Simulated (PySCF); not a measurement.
## Spin–spin coupling calculation, with input and output: C$_{8}$H$_{7}$S (charge −1)

The run: spin–spin coupling calculation of C$_{8}$H$_{7}$S, charge −1. Method and program: wB97X/3-21G indirect spin-spin coupling, non-relativistic, gas phase (PySCF 2.14.0).

The geometry comes from this level: GFN2-xTB. It belongs to a series of runs on one base structure; here: wB97X/3-21G; guess huckel.

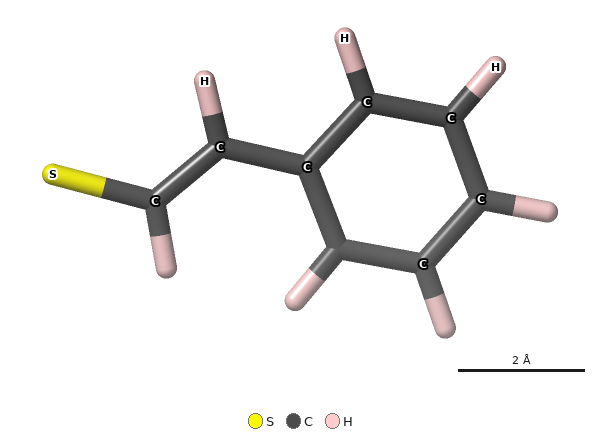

The structure as given in the input (stick view, seen on its broad side).

### Input
```
{"job": {"kind": "j", "xc": "wB97X", "basis": "3-21G", "scf": {"guess": "huckel"}}, "charge": -1, "multiplicity": 1}
S      4.437669    -0.263420    -0.097758
C      2.822165     0.215348    -0.111368
C      1.753744    -0.619031     0.031051
C      0.377078    -0.258439     0.024299
C     -0.093674     1.060882    -0.137053
C     -1.438560     1.350369    -0.137744
C     -2.386543     0.347869     0.022826
C     -1.950865    -0.960976     0.183921
C     -0.607629    -1.256938     0.184025
H      2.661471     1.283399    -0.246986
H      1.972269    -1.673305     0.162947
H      0.618427     1.864217    -0.263839
H     -1.764404     2.376801    -0.266484
H     -3.443435     0.582226     0.021752
H     -2.678377    -1.755934     0.309352
H     -0.286935    -2.284125     0.309649
```

The first line tells a small driver script what to run in PySCF; the rest is the geometry in Å.

Command:
```bash
OMP_NUM_THREADS=1 python <driver script> task.json out
```

### Log
```
final grid: 139016 points
cycle   1  E = -699.3183514648  dE =  5.483e-01  |g| = 2.917e+00  |ddm| = 6.236e+00
cycle   2  E = -661.1638265267  dE =  3.815e+01  |g| = 6.535e+00  |ddm| = 4.009e+01
cycle   3  E = -700.7115842272  dE = -3.955e+01  |g| = 2.233e+00  |ddm| = 4.085e+01
cycle   4  E = -703.3126793280  dE = -2.601e+00  |g| = 7.837e-01  |ddm| = 4.500e+00
cycle   5  E = -703.4646497352  dE = -1.520e-01  |g| = 3.438e-01  |ddm| = 1.003e+00
cycle   6  E = -703.4997393373  dE = -3.509e-02  |g| = 1.913e-01  |ddm| = 4.451e-01
cycle   7  E = -703.5130805184  dE = -1.334e-02  |g| = 7.078e-02  |ddm| = 2.913e-01
cycle   8  E = -703.5155253129  dE = -2.445e-03  |g| = 2.656e-02  |ddm| = 1.584e-01
cycle   9  E = -703.5158881477  dE = -3.628e-04  |g| = 8.291e-03  |ddm| = 4.988e-02
cycle  10  E = -703.5159540644  dE = -6.592e-05  |g| = 4.725e-03  |ddm| = 2.901e-02
cycle  11  E = -703.5159674626  dE = -1.340e-05  |g| = 1.808e-03  |ddm| = 1.629e-02
cycle  12  E = -703.5159693021  dE = -1.840e-06  |g| = 5.409e-04  |ddm| = 6.639e-03
cycle  13  E = -703.5159694784  dE = -1.763e-07  |g| = 2.276e-04  |ddm| = 1.913e-03
cycle  14  E = -703.5159694962  dE = -1.772e-08  |g| = 1.149e-04  |ddm| = 4.203e-04
cycle  15  E = -703.5159695024  dE = -6.276e-09  |g| = 3.956e-05  |ddm| = 2.959e-04
cycle  16  E = -703.5159695032  dE = -7.135e-10  |g| = 1.883e-05  |ddm| = 1.318e-04
converged SCF energy = -703.5159695032

Indirect spin-spin couplings (Hz)
  i      j    bonds     total        FC       PSO       DSO        SD
  0 S    9 H    2      1.138     2.376    -1.164    -0.074         -
  0 S   10 H    3     -0.126     0.591    -0.726     0.008         -
  0 S   11 H    5     -0.259    -0.181    -0.059    -0.019         -
  0 S   13 H    7     -0.266    -0.223     0.005    -0.047         -
  1 C    9 H    1    100.701    99.553    -0.023     1.171         -
  1 C   10 H    2     -3.088    -1.713    -1.202    -0.174         -
  1 C   11 H    4     -0.442    -0.573    -0.249     0.380         -
  1 C   12 H    5      0.330     0.398     0.046    -0.114         -
  1 C   13 H    6     -0.961    -0.827     0.059    -0.193         -
  1 C   14 H    5      0.412     0.542     0.079    -0.210         -
  1 C   15 H    4     -0.689    -0.698     0.178    -0.169         -
  2 C    9 H    2      0.493     1.723    -1.007    -0.223         -
  2 C   10 H    1    105.783   103.602     0.982     1.199         -
  2 C   11 H    3      2.481     2.600    -0.212     0.093         -
  2 C   12 H    4     -0.268    -0.121     0.128    -0.274         -
  2 C   13 H    5      0.773     0.962     0.097    -0.285         -
  2 C   14 H    4     -0.418    -0.301     0.137    -0.253         -
  2 C   15 H    3      4.191     4.193    -0.183     0.181         -
  3 C    9 H    3      3.286     3.333    -0.183     0.136         -
  3 C   10 H    2      0.445     1.085    -0.579    -0.062         -
  3 C   11 H    2     -1.969    -0.923    -0.931    -0.115         -
  3 C   12 H    3      4.651     5.022     0.042    -0.413         -
  3 C   13 H    4     -2.095    -1.861     0.135    -0.369         -
  3 C   14 H    3      4.665     5.042     0.038    -0.415         -
  3 C   15 H    2     -1.786    -0.694    -0.959    -0.132         -
  4 C    9 H    4     -0.283    -0.455    -0.212     0.383         -
  4 C   10 H    3      4.371     4.696     0.066    -0.390         -
  4 C   11 H    1    103.275   101.637     0.504     1.134         -
  4 C   12 H    2     -2.149    -0.893    -0.975    -0.280         -
  4 C   13 H    3      4.963     5.420     0.021    -0.478         -
  4 C   14 H    4     -2.030    -1.765     0.146    -0.411         -
  4 C   15 H    3      4.116     4.427     0.142    -0.453         -
  5 C    9 H    5      0.654     0.658     0.036    -0.040         -
  5 C   11 H    2     -2.337    -1.125    -0.953    -0.259         -
  5 C   12 H    1     99.449    97.962     0.457     1.030         -
  5 C   13 H    2     -2.051    -0.868    -0.870    -0.313         -
  5 C   14 H    3      4.999     5.441     0.048    -0.489         -
  5 C   15 H    4     -1.828    -1.578     0.166    -0.417         -
  6 C    9 H    6     -0.884    -0.780     0.029    -0.133         -
  6 C   10 H    5      0.530     0.697     0.069    -0.236         -
  6 C   11 H    3      5.443     5.886     0.026    -0.468         -
  6 C   12 H    2     -2.039    -0.917    -0.827    -0.296         -
  6 C   13 H    1    102.377   100.610     0.744     1.023         -
  6 C   14 H    2     -2.146    -1.012    -0.834    -0.299         -
  6 C   15 H    3      5.396     5.847     0.029    -0.479         -
  7 C    9 H    5      0.473     0.607     0.044    -0.177         -
  7 C   10 H    4     -0.386    -0.295     0.096    -0.187         -
  7 C   11 H    4     -1.937    -1.680     0.154    -0.410         -
  7 C   12 H    3      5.105     5.546     0.048    -0.490         -
  7 C   13 H    2     -2.114    -0.926    -0.873    -0.315         -
  7 C   14 H    1     99.323    97.823     0.473     1.026         -
  7 C   15 H    2     -2.084    -0.867    -0.937    -0.280         -
  8 C    9 H    4     -1.039    -0.985     0.162    -0.216         -
  8 C   10 H    3      4.976     5.059    -0.297     0.214         -
  8 C   11 H    3      4.534     4.850     0.131    -0.448         -
  8 C   12 H    4     -2.007    -1.743     0.149    -0.414         -
  8 C   13 H    3      4.867     5.326     0.023    -0.483         -
  8 C   14 H    2     -2.175    -0.930    -0.953    -0.292         -
  8 C   15 H    1    102.852   101.245     0.506     1.101         -
  9 H   10 H    3      7.312     9.469     0.623    -2.779         -
  9 H   11 H    5      2.327     0.163    -1.233     3.396         -
  9 H   14 H    6     -0.718    -0.176     0.344    -0.886         -
  9 H   15 H    5     -0.287     0.333     0.445    -1.065         -
 10 H   11 H    4     -1.500    -0.502     0.573    -1.571         -
 10 H   12 H    5     -0.229     0.547     0.498    -1.273         -
 10 H   13 H    6     -0.883    -0.236     0.413    -1.060         -
 10 H   14 H    5     -0.215     0.139     0.295    -0.650         -
 10 H   15 H    4      1.051    -0.263    -0.783     2.098         -
 11 H   12 H    3      6.166     6.440    -0.162    -0.112         -
 11 H   13 H    4     -0.939     0.205     0.591    -1.735         -
 11 H   14 H    5     -0.531     0.608     0.629    -1.768         -
 11 H   15 H    4     -0.513     0.640     0.680    -1.833         -
 12 H   13 H    3      5.216     5.602    -0.050    -0.335         -
 12 H   14 H    4     -0.676     0.510     0.634    -1.820         -
 12 H   15 H    5     -0.580     0.572     0.640    -1.793         -
 13 H   14 H    3      5.234     5.628    -0.046    -0.348         -
 13 H   15 H    4     -0.910     0.259     0.603    -1.772         -
 14 H   15 H    3      5.910     6.243    -0.131    -0.203         -
```

### Summary

```csv
quantity,value
outcome,converged
total energy,−703.515970 hartree
HOMO,−2.06 eV
LUMO,5.48 eV
hardware,"1 CPU thread, shared host"
wall time,21 s
peak memory,0.7 GiB
```

### Notes

Settings chosen away from the usual ones: wB97X/3-21G; guess huckel.

Hardware: one thread of Intel Xeon 6975P-C. The machine was shared with other jobs.
